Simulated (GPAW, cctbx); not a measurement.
## Be3H: deformation density and structure factors from DFT

Question: by how much does bonding change the X-ray structure factors of Be3H, how firmly does DFT give the change, and what does a routine refinement make of it?

The cell comes from substitution in a known structure type and wasn't matched to any measured phase. All numbers below are calculated.

## 1. Find the equilibrium geometry

The density hangs on the geometry, so cell and atoms are relaxed first, with the symmetry held. The cutoff is set higher than for the density because stress converges slowly with plane waves.

Settings: GPAW 26.7.0, PBE, 670 eV, 9×9×2 k-points (along the axes of the calculation cell), Fermi–Dirac width 0.1 eV, BFGS to 0.03 eV/Å.

```text
cell
1.0
     2.403000000    0.000000000    0.000000000
    -1.201500000    2.081059045    0.000000000
     0.000000000    0.000000000   12.158000000
Be H
6 2
Direct
0.666666667 0.333333333 0.250000000
0.333333333 0.666666667 0.750000000
0.666666667 0.333333333 0.914900000
0.333333333 0.666666667 0.414900000
0.666666667 0.333333333 0.585100000
0.333333333 0.666666667 0.085100000
0.000000000 0.000000000 0.500000000
0.000000000 0.000000000 0.000000000
```

```console
$ OMP_NUM_THREADS=1 mpirun -n 4 gpaw python run.py > gpaw.log
```

```text
BFGS:    0      -25.471683        0.827248
BFGS:    1      -25.515437        0.801834
BFGS:    2      -25.952774        0.447692
BFGS:    3      -25.992821        0.479573
...
BFGS:   16      -26.427848        0.129262
BFGS:   17      -26.439404        0.056839
BFGS:   18      -26.441456        0.013837
cell  2.2274 2.2274 13.2747  90.00 90.00 120.00
volume 57.038 A^3, largest force 0.011 eV/A, largest stress 0.31 GPa
```

After 18 steps the volume has changed by -6.2 % and the energy by -0.970 eV; the largest stress left is 0.31 GPa. It took 72 s on 4 cores of Arm Neoverse V1 (shared host), peak memory 0.78 GiB.

Relaxed structure: P6_3/mmc (no. 194), a = 2.2274 Å, b = 2.2274 Å, c = 13.2747 Å, α = 90.00°, β = 90.00°, γ = 120.00°.

```
atom  mult.    x    y       z
 Be1      2  2/3  1/3     1/4
 Be2      4  2/3  1/3  0.8912
  H1      2    0    0     1/2
```

## 2. Density and charge transfer

X-rays see the whole electron density, so the PAW density is rebuilt with its core regions. Subtracting spherical free atoms from the same code cancels the cores and leaves the deformation density Δρ, the part due to bonding.

Settings: PBE, 550 eV, 12×12×2 k-points (along the axes of the calculation cell), Fermi–Dirac width 0.1 eV; primitive cell of 8 atoms.

```console
$ OMP_NUM_THREADS=1 mpirun -n 4 gpaw python run.py > gpaw.log
```

```text
|iter:   1|       0s |  -26.717590 | +0.16 |       |
|iter:   2|       1s |  -26.594316 | -2.50 | -1.10 |
|iter:   3|       1s |  -26.401322 | -2.02 | -1.15 |
...
|iter:   8|       3s |  -26.400935c| -6.55 | -3.17 |
|iter:   9|       4s |  -26.400934c| -7.57c| -3.67 |
|iter:  10|       4s |  -26.400934c| -7.88c| -4.33c|
```

```text
grid (28, 28, 144)  electrons 26.000  moved by bonding 0.548 e
deformation density beyond 0.5 A of the nuclei: max 0.070, min -0.072 e/A^3
atom        x       y       z   Voronoi charge  moment
Be1    0.6667  0.3333  0.2500     -0.016       0.00
Be2    0.3333  0.6667  0.7500     -0.016       0.00
Be3    0.6667  0.3333  0.8912     -0.000       0.00
Be4    0.3333  0.6667  0.3912     -0.000       0.00
Be5    0.6667  0.3333  0.6088     -0.000       0.00
Be6    0.3333  0.6667  0.1088     -0.000       0.00
H 7    0.0000  0.0000  0.5000      0.016       0.00
H 8    0.0000  0.0000  0.0000      0.016       0.00
mean inner potential of superposed free atoms 15.983 V
total magnetic moment 0.000 muB
```

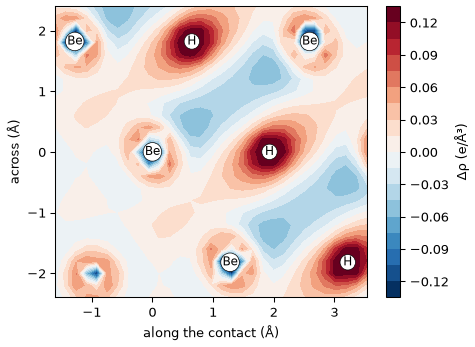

Deformation density in a plane through the shortest contact of the Be atom at the origin; red gains electrons, blue loses them.

Hardly any net charge crosses the Voronoi midplanes, which need not mean no transfer: free-atom tails already reach into the neighbours' cells. Along the shortest contact from the Be atom at the map's origin, Be–H at 1.93 Å, Δρ is -0.01 e/Å³ at the midpoint; the highest value on the line, +0.05, lies at the edge of the range, 0.5 Å from H, and is an atomic rather than a bond feature: little piles up between the atoms. At the midpoints of other shortest contacts it is +0.01 (Be–Be, 2.23 Å) and -0.04 (H–H, 2.23 Å) e/Å³. Point values carry grid noise of about 0.01 e/Å³. The run needed 10 iterations, 9 s.

## 3. Structure factors

The Fourier components of Δρ, added to those of the free atoms, give the static X-ray structure factors; the Mott–Bethe relation turns them into the Fourier components V of the potential that fast electrons feel.

```text
static structure factors of the conventional cell: F in electrons, V (Mott-Bethe) in volts
   h  k  l      d  |F| table  |F| free   |F| DFT   change   |V| free  |V| DFT  change %
   0  0  2  6.6374     2.221     2.338     2.489    0.151     1.511    0.977    -35.4
   0  0  4  3.3187     2.686     2.952     3.139    0.187     1.540    1.375    -10.7
   0  0  6  2.2125     7.259     7.539     7.678    0.139     3.004    2.949     -1.8
   1  0  0  1.9290     4.559     4.799     4.631   -0.169     1.555    1.606      3.2
   1  0  1  1.9089     0.815     0.815     0.792   -0.023     0.295    0.302      2.3
   1  0  2  1.8523     1.836     1.599     1.858    0.258     0.767    0.696     -9.3
   1  0  3  1.7683     8.322     8.304     8.188   -0.116     2.743    2.772      1.1
   1  0  4  1.6677     2.080     1.861     1.988    0.127     0.779    0.751     -3.6
   0  0  8  1.6593     8.677     8.437     8.585    0.148     2.776    2.743     -1.2
   1  0  5  1.5606     4.424     4.405     4.392   -0.013     1.234    1.237      0.2
   1  0  6  1.4540     3.973     3.776     3.835    0.059     1.157    1.147     -0.9
   1  0  7  1.3523     2.703     2.688     2.712    0.023     0.618    0.614     -0.6
   0  0 10  1.3275     2.611     2.446     2.532    0.086     0.732    0.720     -1.7
   1  0  8  1.2580     3.243     3.362     3.368    0.005     0.525    0.524     -0.1
```

The largest X-ray change is +0.26 e on 102, 16.1 % of |F|. For electrons V goes as (Z − F)/g², so a change of F counts against Z − F, which is small at low angle and wherever the atoms' terms cancel: |V| of 002 moves by -35.4 % (1.51 to 0.98 V) against +6.5 % in |F|. The last three rows still change by up to 0.09 e; the table stops while the angles are still low. The tabulated Hartree–Fock atoms differ from the free DFT atoms by up to 0.28 e, so the choice of reference atom matters too.

## 4. The functional ladder

The same geometry is run with other functionals, to see whether the bonding signal is larger than the spread between approximations. Free atoms are LDA for LDA and PBE otherwise. Any other changed setting is in the row's label.

| run | ΔF 102 (e) | ΔF 004 (e) | ΔF 100 (e) | q(Be) (e) | moved (e) | time |
| --- | --- | --- | --- | --- | --- | --- |
| PBE | +0.258 | +0.187 | -0.169 | -0.005 | 0.548 | 9 s |
| LDA | +0.258 | +0.203 | -0.153 | -0.009 | 0.560 | 8.6 s |
| RPBE | +0.266 | +0.174 | -0.188 | -0.003 | 0.535 | 9.2 s |

At the base's settings ΔF(102) spans +0.258 to +0.266 e, a spread of 3 % of the PBE value; over the three listed reflections the spread is at most 21 %, so sign and size hold across the functionals. Times are from shared hosts.

## 5. What a spherical-atom refinement makes of it

Routine crystallography fits spherical atoms. To see the bias, intensities are simulated from tabulated atoms plus the DFT change ΔF, so that bonding alone can misfit (3440 reflections of the full sphere, merged to the counts below, to 0.4 Å, 1 % proportional noise plus counting noise, assumed isotropic U as listed, Δρ smeared by the mean U) and refined with cctbx over different ranges.

| range | data | R1 | GooF | U Be1 (true 0.0057) | U Be2 (true 0.0057) | U H1 (true 0.0103) | largest shift (Å) | Δρ max, min (e/Å³) |
| --- | --- | --- | --- | --- | --- | --- | --- | --- |
| all data | 230 | 0.0095 | 3.34 | 0.0059 | 0.0059 | 0.0038 | 0.0000 | 0.10, -0.08 |
| low resolution, d > 0.84 | 36 | 0.0131 | 7.40 | 0.0067 | 0.0067 | 0.0004 | 0.0001 | 0.07, -0.06 |
| high order, d < 0.75 | 186 | 0.0044 | 0.96 | 0.0057 | 0.0057 | 0.0075 | 0.0001 | 0.03, -0.02 |
| occupancies free, d > 0.7 | 55 | 0.0124 | 5.54 | 0.0067 | 0.0063 | 0.0085 | 0.0001 | 0.05, -0.06 |

With all data GooF is 3.34, so the misfit of spherical atoms stands above the noise; the top residual peak lies 0.39 Å from H and 1.66 Å from Be. U of H1 is off by -96 % at low resolution and by -27 % from high-order data, where mostly the cores scatter (GooF 0.96). With Be1 held at 1 and the scale free, the other occupancies refine to Be2 0.989(0.006) and H1 1.099(0.032), on sites that are all full: they absorb part of the misfit, and only ratios to the fixed site mean anything.

## 6. Answer

Bonding moves 0.55 e in the primitive cell of Be3H and changes the structure factors of the conventional cell in the table above by at most 0.26 e (102, 16.1 %). The shortest bond, Be–H, has Δρ = -0.01 e/Å³ at its midpoint. At the base's settings ΔF(102) spans +0.258 to +0.266 e, a spread of 3 % of the PBE value; over the three listed reflections the spread is at most 21 %, so sign and size hold across the functionals. With all data GooF is 3.34, so the misfit of spherical atoms stands above the noise. Limits: static density, frozen cores, no spin–orbit coupling.

[Outputs are excerpts: Python notices, other lines and further rows are left out; steps that failed or that the build refused (PBEsol, TPSS) are not shown.]

[Logs are printed without paths, hosts, clocks, repeated set-up lines and the standing remarks that a program may print on its own settings, such as how far it seeks lower states.]
